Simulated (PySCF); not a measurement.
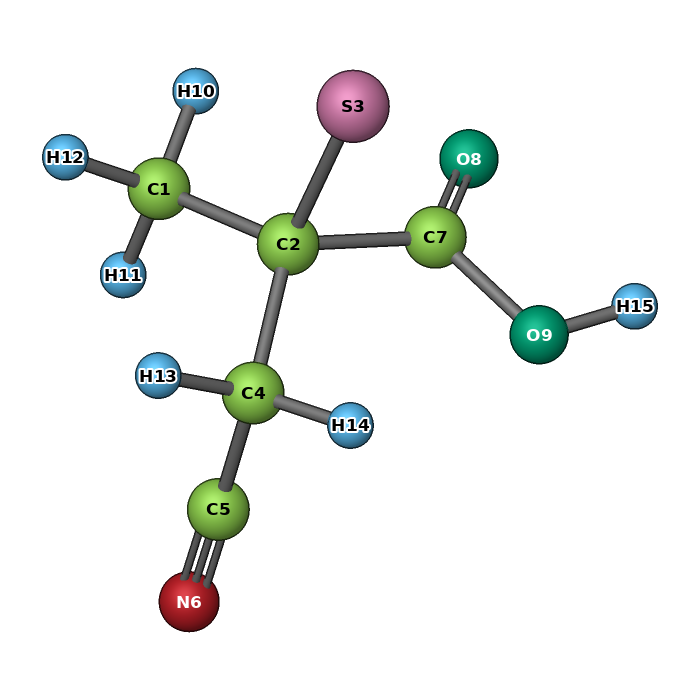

The questions are on isotropic NMR shieldings of the H atoms. State: charge −1, singlet. The computed structure is the end point of a GFN2-xTB optimisation. No frequency run is at hand to confirm it as a minimum. Level of theory: GIAO PBE0/pcSseg-1 NMR shielding, non-relativistic, gas phase (PySCF 2.14.0).

### Which H atom is the most shielded (lowest chemical shift)?

H12 (30.83 ppm).

### Which H atom is the least shielded (highest chemical shift)?

H15 (28.10 ppm).

### How wide is the range of H shifts?

2.73 ppm.

Give the isotropic NMR shieldings of the H atoms atom by atom.

```
atom  σ (ppm)
 H10    29.31
 H11    29.81
 H12    30.83
 H13    29.48
 H14    28.32
 H15    28.10
```

Time and hardware: the PBE0/pcSseg-1 NMR shielding run behind this (15 atoms in its input) needed 39 s on one thread of Arm Neoverse V1, with a peak memory of 0.88 GiB. The host was shared with other jobs, which can slow a run.
